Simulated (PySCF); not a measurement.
# CH7Cl3P2Si3 (SMILES Cl[SiH2]C(Cl)(Cl)[SiH]1P[SiH2]P1): what the fields show

```xyz
16

Cl   -3.4098    1.3180   -1.1357
Si   -2.8837    0.0203    0.2891
C    -1.2493   -0.7905   -0.3035
Cl   -0.6183   -1.7931    1.0343
Cl   -1.6124   -1.8563   -1.6908
Si    0.2411    0.3022   -0.8221
P     0.8393    1.4030    1.0623
Si    2.6044   -0.0286    0.9687
P     1.9763   -1.1404   -0.9095
H    -2.6036    0.7216    1.5333
H    -3.8625   -1.0493    0.4117
H    -0.0889    1.0873   -2.0130
H     1.4703    2.4324    0.3899
H     3.8851    0.6644    0.8250
H     2.5779   -0.9207    2.1248
H     2.7265   -0.3614   -1.7760
```

Geometry: GFN2-xTB.

Theory: PBE0/pcSseg-1, SCF density, gas phase, non-relativistic in PySCF.

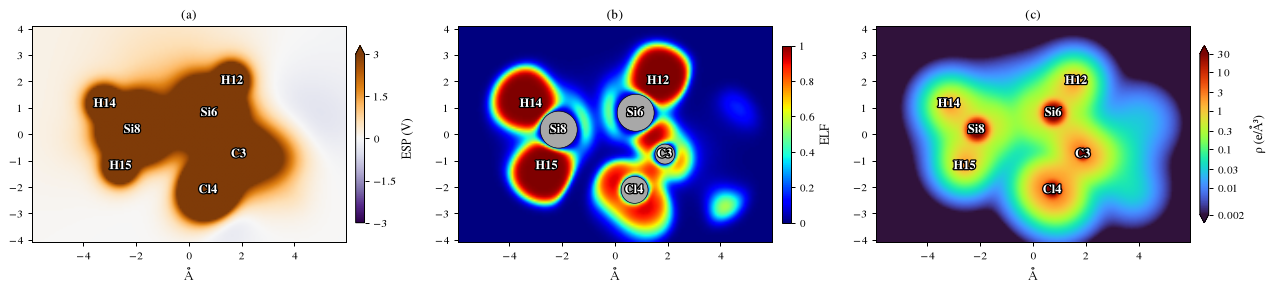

Figure 1. (a) electrostatic potential; (b) ELF; (c) electron density on the plane of atoms C3, Si6 and H12. Grey discs cover the atomic cores in the ELF map.

> Interpret the plot.

The section cuts through C, Cl, Si and H sites. C–Cl (1.79 Å): the density is about 1.3 e/Å³ at the midpoint; the ELF peaks at about 0.85 between the atoms, as expected for localised, covalent bonding. C–Si (1.92 Å): the density is about 0.9 e/Å³ at the midpoint; the ELF peaks at about 0.95 between the atoms; a covalent bond. Si–H (1.46 Å): the density is about 0.82 e/Å³ at the midpoint; the ELF climbs to about 1 towards the hydrogen, as it does in any bond to H. The ELF also peaks beside Cl4, away from the bonds: lone-pair regions. In this plane, outside the dense part of the molecule, the potential is most negative (−0.4 V) near Cl1, which lies off the plane.

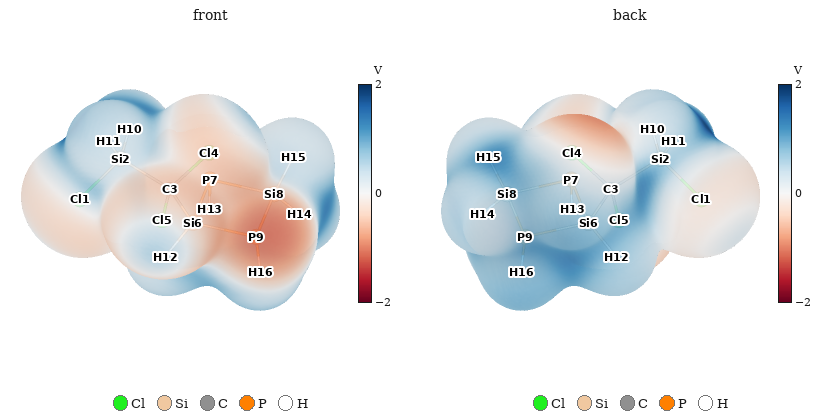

Figure 2. The electrostatic potential painted on the density surface at 0.002 e/bohr³, seen from the front and from behind; the colour scale runs from red (negative) to blue (positive).

> Which sites attract a positive test charge, and which a negative one?

A positive charge is drawn to the negative regions and a negative charge to the positive ones. The most negative region (about −1.1 V) lies over P9, the most positive (about +1.6 V) over Si2. Cl4 shows a σ-hole: about +0.6 V at the tip opposite its bond, against about −0.3 V on its flanks. Cl5 shows a σ-hole: about +0.5 V at the tip opposite its bond, against about −0.3 V on its flanks.

> How polar is the molecule by this calculation?

Its dipole moment is 1.87 D.

Timing: the PBE0/pcSseg-1 NMR shielding run behind this (16 atoms in its input) needed 2.3 min of wall time on one thread of Arm Neoverse N1, with a peak memory of 1.1 GiB. The host was shared with other jobs.
